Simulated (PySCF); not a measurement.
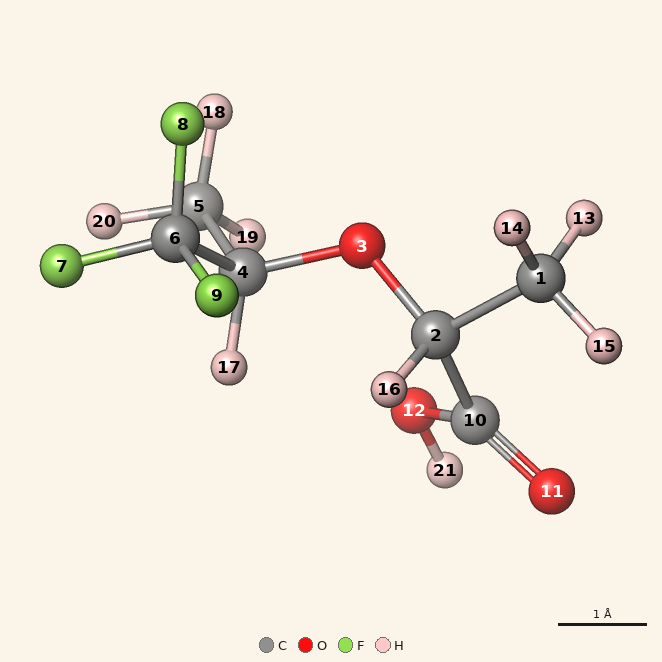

Orthographic view. Depth is shown by fading: the farther an atom, the more it takes the colour of the background. The computed structure is the end point of a PBE0-D3(BJ)/def2-SVP optimisation. No frequency run is at hand to confirm it as a minimum.

Write a MOL file (V2000) with the atoms in numerical order, bonds sorted by atom number with the orders drawn, and coordinates in the frame of the picture: x right, y up, z towards the viewer, origin at the mean position.

```
C6H9F3O3
                    3D

 21 20  0  0  0  0  0  0  0  0999 V2000
    2.2600    0.1800    1.1400 C   0  0  0  0  0  0  0  0  0  0  0  0
    1.0600   -0.4700    0.4800 C   0  0  1  0  0  0  0  0  0  0  0  0
    0.2300    0.5500   -0.0100 O   0  0  0  0  0  0  0  0  0  0  0  0
   -1.1300    0.2500   -0.1900 C   0  0  2  0  0  0  0  0  0  0  0  0
   -1.6300    1.0000   -1.4100 C   0  0  0  0  0  0  0  0  0  0  0  0
   -1.9000    0.6300    1.0700 C   0  0  0  0  0  0  0  0  0  0  0  0
   -3.1900    0.3200    0.9400 F   0  0  0  0  0  0  0  0  0  0  0  0
   -1.8200    1.9400    1.3300 F   0  0  0  0  0  0  0  0  0  0  0  0
   -1.4300   -0.0200    2.1400 F   0  0  0  0  0  0  0  0  0  0  0  0
    1.5100   -1.4400   -0.6100 C   0  0  0  0  0  0  0  0  0  0  0  0
    2.3800   -2.2500   -0.4500 O   0  0  0  0  0  0  0  0  0  0  0  0
    0.8200   -1.3300   -1.7500 O   0  0  0  0  0  0  0  0  0  0  0  0
    2.7500    0.8600    0.4400 H   0  0  0  0  0  0  0  0  0  0  0  0
    1.9300    0.7500    2.0200 H   0  0  0  0  0  0  0  0  0  0  0  0
    2.9800   -0.5900    1.4500 H   0  0  0  0  0  0  0  0  0  0  0  0
    0.5300   -1.0900    1.2200 H   0  0  0  0  0  0  0  0  0  0  0  0
   -1.2900   -0.8400   -0.3300 H   0  0  0  0  0  0  0  0  0  0  0  0
   -1.4600    2.0700   -1.2800 H   0  0  0  0  0  0  0  0  0  0  0  0
   -1.0800    0.6500   -2.2900 H   0  0  0  0  0  0  0  0  0  0  0  0
   -2.7100    0.8300   -1.5600 H   0  0  0  0  0  0  0  0  0  0  0  0
    1.1700   -2.0100   -2.3500 H   0  0  0  0  0  0  0  0  0  0  0  0
  1  2  1  0
  1 13  1  0
  1 14  1  0
  1 15  1  0
  2  3  1  0
  2 10  1  0
  2 16  1  0
  3  4  1  0
  4  5  1  0
  4  6  1  0
  4 17  1  0
  5 18  1  0
  5 19  1  0
  5 20  1  0
  6  7  1  0
  6  8  1  0
  6  9  1  0
 10 11  2  0
 10 12  1  0
 12 21  1  0
M  END
```

Timing: the PBE0-D3(BJ)/def2-SVP geometry optimisation behind this (21 atoms in its input) took 3 min on one thread (processor not recorded).
